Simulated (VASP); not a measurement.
# Mesh, vacuum, cutoff and functional for Na(111), part 2 of 6

How far does the level below the vacuum of Na(111) depend on the numerical settings, and how far on the functional?

VASP 6.6.1, plane waves and PAW; the level of theory is named at each step.

So far, highest filled level below the vacuum (eV): step 2 (the base run) 2.47.

### 3. Another mesh, mesh points along a 3, k-mesh 3×3×1

Level of this step: PBE; plane waves and PAW (Na) (VASP).

The mesh decides how well the Fermi level or the band edge is found.

INCAR reads:

```
SYSTEM = Na
PREC = Normal
ENCUT = 350
EDIFF = 1E-06
NELM = 120
ISMEAR = 1
SIGMA = 0.1
LREAL = .FALSE.
ALGO = Normal
GGA = PE
NBANDS = 16
LORBIT = 11
LWAVE = .FALSE.
LCHARG = .FALSE.
NCORE = 4
IDIPOL = 3
LDIPOL = .TRUE.
DIPOL = 0.5 0.5 0.5
LVHAR = .TRUE.
LVACPOTAV = .TRUE.
```

POSCAR reads:

```
Na
1.0
    5.9821233688      0.0000000000      0.0000000000
    2.9910616844      5.1806708060      0.0000000000
    0.0000000000      0.0000000000     30.2109581934
Na
11
Direct
    0.6666666667      0.6666666667      0.2979051489
    0.0000000000      0.0000000000      0.3383241191
    0.3333333333      0.3333333333      0.3787430894
    0.6666666667      0.6666666667      0.4191620596
    0.0000000000      0.0000000000      0.4595810298
    0.3333333333      0.3333333333      0.5000000000
    0.6666666667      0.6666666667      0.5404189702
    0.0000000000      0.0000000000      0.5808379404
    0.3333333333      0.3333333333      0.6212569106
    0.6666666667      0.6666666667      0.6616758809
    0.0000000000      0.0000000000      0.7020948511
```

KPOINTS reads:

```
Automatic mesh
0
Gamma
3 3 1
0 0 0
```

Potentials, in the order of the species: Na (PBE family, release 64).

The run is started by

```sh
> mpirun -np 4 vasp_std
```

The log of the run:

```text
[banner, memory and clock lines left out]
running    4 mpi-ranks, on    1 nodes
 distrk:  each k-point on    4 cores,    1 groups
 distr:  one band on    4 cores,    1 groups

 POSCAR found type information on POSCAR Na
 POSCAR found :  1 types and      11 ions
 LDA part: xc-table for (Slater+PW92), standard interpolation
 POSCAR, INCAR and KPOINTS ok, starting setup
 FFT: planning ... GRIDC
 FFT: planning ... GRID_SOFT
 FFT: planning ... GRID
 WAVECAR not read
 entering main loop
       N       E                     dE             d eps       ncg     rms          rms(c)
DAV:   1    -0.222446332393E+00   -0.22245E+00   -0.15478E+03    96   0.260E+02
DAV:   2    -0.132684808298E+02   -0.13046E+02   -0.12062E+02   136   0.394E+01
DAV:   3    -0.139992823556E+02   -0.73080E+00   -0.72331E+00   128   0.976E+00
DAV:   4    -0.140363069054E+02   -0.37025E-01   -0.37020E-01   160   0.225E+00
DAV:   5    -0.140376070816E+02   -0.13002E-02   -0.13002E-02   152   0.511E-01    0.134E+00
DAV:   6    -0.134547980422E+02    0.58281E+00   -0.17481E+00   128   0.215E+00    0.692E-01
DAV:   7    -0.134089472234E+02    0.45851E-01   -0.24321E-01   136   0.869E-01    0.404E-01
DAV:   8    -0.133921139483E+02    0.16833E-01   -0.42301E-02   120   0.529E-01    0.232E-01
DAV:   9    -0.133862877551E+02    0.58262E-02   -0.13052E-02   136   0.364E-01    0.626E-02
DAV:  10    -0.133858226920E+02    0.46506E-03   -0.22660E-03   128   0.144E-01    0.544E-02
DAV:  11    -0.133865905433E+02   -0.76785E-03   -0.27588E-03   120   0.122E-01    0.242E-02
DAV:  12    -0.133868122269E+02   -0.22168E-03   -0.15969E-04   136   0.465E-02    0.164E-02
DAV:  13    -0.133874793671E+02   -0.66714E-03   -0.30039E-04   112   0.416E-02    0.739E-03
DAV:  14    -0.133876447095E+02   -0.16534E-03   -0.33511E-05   112   0.191E-02    0.518E-03
DAV:  15    -0.133877648814E+02   -0.12017E-03   -0.56236E-05   112   0.157E-02    0.156E-03
DAV:  16    -0.133877748373E+02   -0.99559E-05   -0.20441E-06   120   0.519E-03    0.891E-04
DAV:  17    -0.133877891473E+02   -0.14310E-04   -0.25679E-06   112   0.393E-03    0.414E-04
DAV:  18    -0.133877942013E+02   -0.50540E-05   -0.45741E-07   120   0.157E-03    0.358E-04
DAV:  19    -0.133878035255E+02   -0.93241E-05   -0.27588E-07   104   0.108E-03    0.159E-04
DAV:  20    -0.133878065026E+02   -0.29771E-05   -0.96678E-08   104   0.642E-04    0.878E-05
DAV:  21    -0.133878076292E+02   -0.11266E-05   -0.50699E-08    96   0.453E-04    0.183E-05
DAV:  22    -0.133878076646E+02   -0.35426E-07   -0.25865E-09   104   0.195E-04
 [... a notice as in an earlier step ...]

   1 F= -.13387808E+02 E0= -.13379371E+02  d E =-.253100E-01
```

Wall time 11 s (4 MPI ranks of Intel Xeon Platinum 8259CL at 2.50GHz (Skylake/Cascade Lake), shared host); peak memory 0.68 GiB; 36 s of CPU time.

From OUTCAR (step 3):

```text
 Found      3 irreducible k-points:

   k-points           NKPTS =      3   k-points in BZ     NKDIM =      3   number of bands    NBANDS=     16

   NELECT =      11.0000    total number of electrons

 E-fermi :  -1.2767

 k-point     1 :       0.0000    0.0000    0.0000
  band No.  band energies     occupation
      1      -4.2179      2.00000
      2      -3.7664      2.00000
      3      -3.0389      2.00000
      4      -2.0746      2.00000
      5      -1.0759     -0.01557
      6      -0.0879     -0.00000
      7       0.7762      0.00000
      8       1.0160      0.00000
      9       1.0160      0.00000
    ...

 k-point     2 :       0.3333   -0.0000    0.0000
  band No.  band energies     occupation
    ...
      2      -3.1364      2.00000
      3      -2.4178      2.00000
      4      -1.7133      2.00000
      5      -1.4761      2.01634
      6      -1.2582      0.69172
      7      -0.5669     -0.00000
      8      -0.4718     -0.00000
      9      -0.1079     -0.00000
     10       0.2873     -0.00000
     11       0.3042     -0.00000
    ...

  Total       -0.8459433     -0.8459433     -1.3423090      0.0000000      0.0000000     -0.0000000
  in kB       -1.4475914     -1.4475914     -2.2969801      0.0000000      0.0000000     -0.0000000
  external PRESSURE =      -1.7307209 kB  Pullay stress =       0.0000000 kB

 POSITION                                       TOTAL-FORCE (eV/Angst)
 -----------------------------------------------------------------------------------
      5.98212      3.45378      9.00000         0.000000      0.000000      0.062871
      0.00000      0.00000     10.22110        -0.000000     -0.000000      0.075797
      2.99106      1.72689     11.44219        -0.000000     -0.000000      0.006320
      5.98212      3.45378     12.66329        -0.000000      0.000000     -0.020375
      0.00000      0.00000     13.88438         0.000000      0.000000     -0.044914
      2.99106      1.72689     15.10548        -0.000000      0.000000      0.000000
      5.98212      3.45378     16.32657        -0.000000     -0.000000      0.044914
      0.00000      0.00000     17.54767         0.000000     -0.000000      0.020375
      2.99106      1.72689     18.76877         0.000000     -0.000000     -0.006320
      5.98212      3.45378     19.98986         0.000000     -0.000000     -0.075797
      0.00000      0.00000     21.21096        -0.000000     -0.000000     -0.062871
 -----------------------------------------------------------------------------------
    total drift:                                0.000000      0.000000     -0.000002

  FREE ENERGIE OF THE ION-ELECTRON SYSTEM (eV)
  ---------------------------------------------------
  free  energy   TOTEN  =       -13.3878076646 eV

  energy  without entropy=      -13.3624976734  energy(sigma->0) =      -13.37937100

 vacuum level on the upper side and lower side of the slab         1.428         1.428

 total charge
# of ion       s       p       d       tot
------------------------------------------
    1        0.103   0.012   0.000   0.115
    2        0.101   0.021   0.000   0.121
    3        0.094   0.024   0.000   0.118
    4        0.096   0.025   0.000   0.122
    5        0.097   0.024   0.000   0.121
    6        0.088   0.027   0.000   0.116
    7        0.097   0.024   0.000   0.121
    8        0.096   0.025   0.000   0.122
    9        0.094   0.024   0.000   0.118
   10        0.101   0.021   0.000   0.121
   11        0.103   0.012   0.000   0.115
--------------------------------------------------
tot          1.069   0.239   0.000   1.308

[... 8 parts as in an earlier step ...]

[... 3 further parts left out ...]
```

Numbers from this step:

| Quantity | Value |
| --- | --- |
| electronic cycles | 22 |
| free energy (TOTEN) | -13.39 eV |
| energy at zero smearing | -13.38 eV |
| Fermi energy | -1.277 eV |
| vacuum levels | 1.428, 1.428 eV |
| work functions of the upper and lower face | 2.705, 2.705 eV |
| highest filled level below the vacuum | 2.705 eV |

Force by atom:

| atom | x (eV/Å) | y (eV/Å) | z (eV/Å) | size |
| --- | --- | --- | --- | --- |
| Na1 | 0.0000 | 0.0000 | 0.0629 | 0.0629 |
| Na2 | 0.0000 | 0.0000 | 0.0758 | 0.0758 |
| Na3 | 0.0000 | 0.0000 | 0.0063 | 0.0063 |
| Na4 | 0.0000 | 0.0000 | -0.0204 | 0.0204 |
| Na5 | 0.0000 | 0.0000 | -0.0449 | 0.0449 |
| Na6 | 0.0000 | 0.0000 | 0.0000 | 0.0000 |
| Na7 | 0.0000 | 0.0000 | 0.0449 | 0.0449 |
| Na8 | 0.0000 | 0.0000 | 0.0204 | 0.0204 |
| Na9 | 0.0000 | 0.0000 | -0.0063 | 0.0063 |
| Na10 | 0.0000 | 0.0000 | -0.0758 | 0.0758 |
| Na11 | 0.0000 | 0.0000 | -0.0629 | 0.0629 |

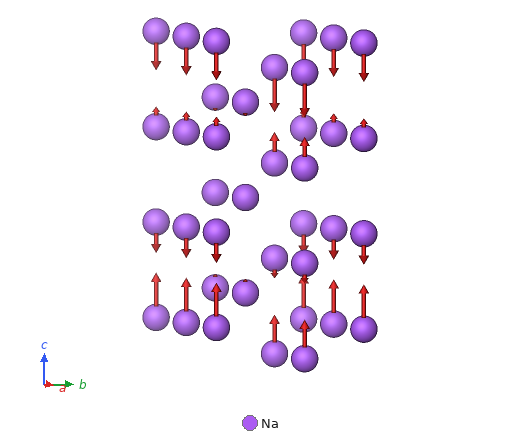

Force as arrows, the longest 0.0758 eV/Å. 2×1×1 cells are drawn. Some periodic images of atoms are drawn too.

Against the base run its depth below the vacuum changes by +0.24 eV and the energy by -2.2 meV an atom.

### 4. Another mesh, mesh points along a 3, k-mesh 3×3×1 (run 2)

INCAR is that of step 3.

POSCAR is that of step 3.

KPOINTS is that of step 3.

The run is started by

```sh
> mpirun -np 4 vasp_std
```

The log of the run:

```text
[... set-up lines as in an earlier step ...]
 entering main loop
       N       E                     dE             d eps       ncg     rms          rms(c)
[... 22 cycles as in an earlier step ...]
 [... a notice as in an earlier step ...]

   1 F= -.13387808E+02 E0= -.13379371E+02  d E =-.253100E-01
```

It took 11 s on 4 MPI ranks; peak memory 0.68 GiB; 36 s of CPU time.

From OUTCAR (step 4):

```text
[... 6 parts as in an earlier step ...]

[... 1 further part left out ...]
[key lines of the parts left out:]
E-fermi :  -1.2767
```

Against the base run its depth below the vacuum changes by +0.24 eV and the energy by -2.2 meV an atom.

### 5. Another mesh, mesh points along a 9, k-mesh 9×9×1

Edit INCAR of step 4 so:

```diff
@@ -14,3 +14,3 @@
 LCHARG = .FALSE.
-NCORE = 4
+KPAR = 4
 IDIPOL = 3
```

POSCAR is that of step 4.

KPOINTS reads:

```
Automatic mesh
0
Gamma
9 9 1
0 0 0
```

The run is started by

```sh
> mpirun -np 4 vasp_std
```

The log of the run:

```text
[... set-up lines as in an earlier step ...]
 entering main loop
       N       E                     dE             d eps       ncg     rms          rms(c)
DAV:   1    -0.309448331776E+00   -0.30945E+00   -0.15305E+03   384   0.258E+02
DAV:   2    -0.132662792672E+02   -0.12957E+02   -0.11859E+02   528   0.378E+01
DAV:   3    -0.139229414499E+02   -0.65666E+00   -0.65042E+00   560   0.953E+00
DAV:   4    -0.139559719554E+02   -0.33031E-01   -0.33022E-01   600   0.220E+00
[...]
DAV:  20    -0.133767878862E+02   -0.34402E-05   -0.10731E-07   408   0.120E-03    0.123E-04
DAV:  21    -0.133767900334E+02   -0.21472E-05   -0.12400E-07   376   0.851E-04    0.404E-05
DAV:  22    -0.133767901829E+02   -0.14952E-06   -0.12210E-08   368   0.502E-04
 [... a notice as in an earlier step ...]

   1 F= -.13376790E+02 E0= -.13376057E+02  d E =-.219822E-02
```

The job ended after 35 s (4 MPI ranks; peak memory 1.4 GiB).

OUTCAR, selected parts (step 5):

```text
  Total       -0.9457217     -0.9457217     -1.1504714     -0.0000000     -0.0000000      0.0000000
  in kB       -1.6183337     -1.6183337     -1.9687045     -0.0000000     -0.0000000      0.0000000
  external PRESSURE =      -1.7351239 kB  Pullay stress =       0.0000000 kB

 POSITION                                       TOTAL-FORCE (eV/Angst)
 -----------------------------------------------------------------------------------
      5.98212      3.45378      9.00000         0.000000     -0.000000      0.094604
      0.00000      0.00000     10.22110         0.000000      0.000000      0.055384
      2.99106      1.72689     11.44219         0.000000      0.000000     -0.056686
      5.98212      3.45378     12.66329         0.000000      0.000000     -0.025609
      0.00000      0.00000     13.88438        -0.000000     -0.000000     -0.001027
      2.99106      1.72689     15.10548        -0.000000     -0.000000     -0.000000
      5.98212      3.45378     16.32657         0.000000      0.000000      0.001027
      0.00000      0.00000     17.54767        -0.000000      0.000000      0.025609
      2.99106      1.72689     18.76877        -0.000000      0.000000      0.056686
      5.98212      3.45378     19.98986        -0.000000     -0.000000     -0.055384
      0.00000      0.00000     21.21096         0.000000      0.000000     -0.094604
 -----------------------------------------------------------------------------------
    total drift:                                0.000000      0.000000      0.000002

  FREE ENERGIE OF THE ION-ELECTRON SYSTEM (eV)
  ---------------------------------------------------
  free  energy   TOTEN  =       -13.3767901829 eV

  energy  without entropy=      -13.3745919657  energy(sigma->0) =      -13.37605744

[... 1 part as in an earlier step ...]

[... 2 further parts left out ...]
[key lines of the parts left out:]
E-fermi :  -1.1594
```

Against the base run its depth below the vacuum changes by +0.10 eV and the energy by -1.9 meV an atom.

### 6. Comparing the runs

Times are for 4 MPI ranks of Intel Xeon Platinum 8259CL at 2.50GHz (Skylake/Cascade Lake), shared host. The runs compared:

| no. | mesh points along a | highest filled level below the vacuum (eV) | energy at zero smearing (eV) | time | memory (GiB) |
| --- | --- | --- | --- | --- | --- |
| 1 | 3 | 2.705 | -13.38 | 11 s | 0.68 |
| 2 | 3 | 2.705 | -13.38 | 11 s | 0.68 |
| 3 | 9 | 2.565 | -13.38 | 35 s | 1.4 |

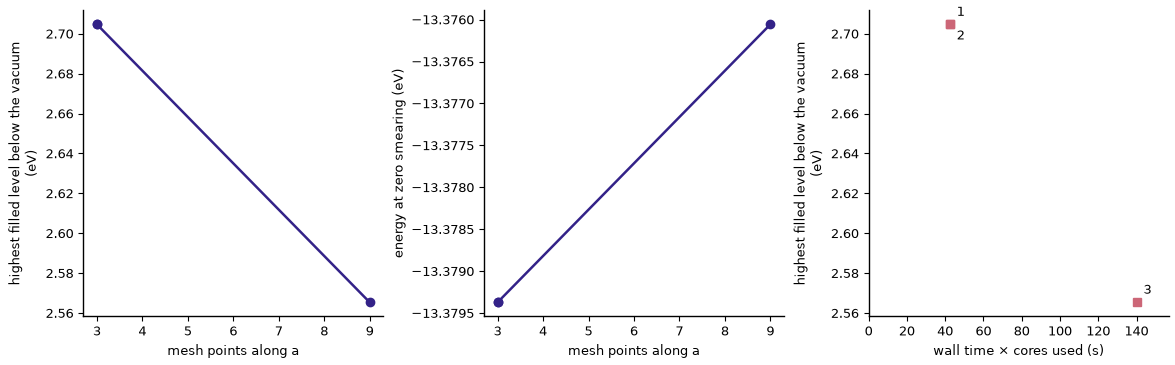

The series as plots; the last panel sets the first result against cost, with the runs numbered as in the table.

[end of part 2 of 6]

[Lines on the potential files, build, host, timing and source positions are cut from VASP's logs without a mark.]

[Logs are printed without paths, hosts, clocks, repeated set-up lines and the standing remarks that a program may print on its own settings, such as how far it seeks lower states.]

[Hosts, paths, dates, database ids (printed as entryN), source tags and the programs' standing remarks are cut or masked in the printed files.]

[Runs that stopped without an error message from VASP are left out.]

[In band tables of VASP the shares of atoms and orbitals are scaled to a sum of 1 inside the atoms' spheres.]
